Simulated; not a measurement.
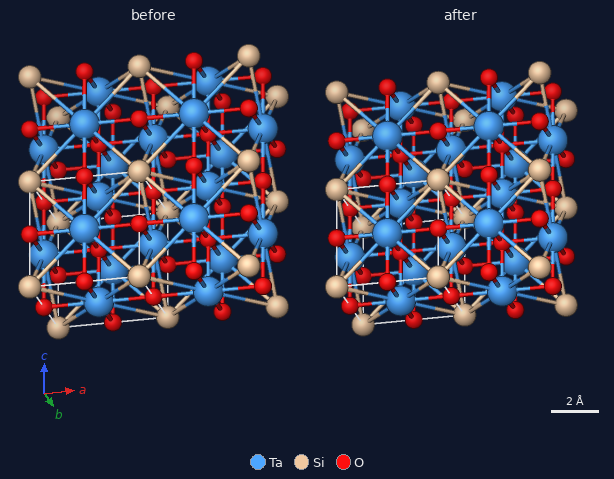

The structure of a crystal of Ta₃SiO₄ (a generated structure, set up in Pm-3m) (coarse preliminary run) before (left) and after (right) a relaxation, at one scale.

The picture is a ball-and-stick view of the cell of the calculation, repeated 2 × 1 × 2 with one cell outlined, seen from a free direction.

The calculation used DFT PBE, scalar-relativistic, plane waves, PAW. Settings: plane-wave cutoff 420 eV; k-point mesh 4 × 4 × 4; occupations gaussian; smearing width 0.1 eV; collinear spin; cell and atoms relaxed; force threshold 0.04 eV/Å; at most 70 steps.

### What changed between the two?

After 3 accepted moves (4 points after the start) the energy has fallen by 2.461 eV per cell of the calculation. All forces vanish by symmetry, so only the cell relaxes. The pressure goes from −26.78 to −0.25 GPa. At 1 point the geometry stayed and the basis and grid were re-selected for the new cell (energy shift of 22.0 meV per cell of the calculation at most each time). The atoms keep their places relative to the cell (all moves are under 0.005 Å). The volume changes by −20.5 %, with a = b = c 4.873 → 4.515 Å (−7.3 %). Near-neighbour distances that change, for instance: Ta–Ta 3.446 → 3.193 Å, Si–Ta 3.446 → 3.193 Å, O–Ta 2.437 → 2.258 Å. The space group stays Pm-3m (No. 221). The program noted that the starting moments weren't kept.

Run time: the PBE cell relaxation behind this (8 atoms in its input) took 2 min (wall time) on one thread of Arm Neoverse N1, with a peak memory of 0.43 GiB. Launch command: `dft run input.yaml --threads 1 --pin off --max-ram 2048MiB --backend cpu --events-out ev --progress --plain --runs-dir out`. The host was shared, so the time is rough. The program was a development build.
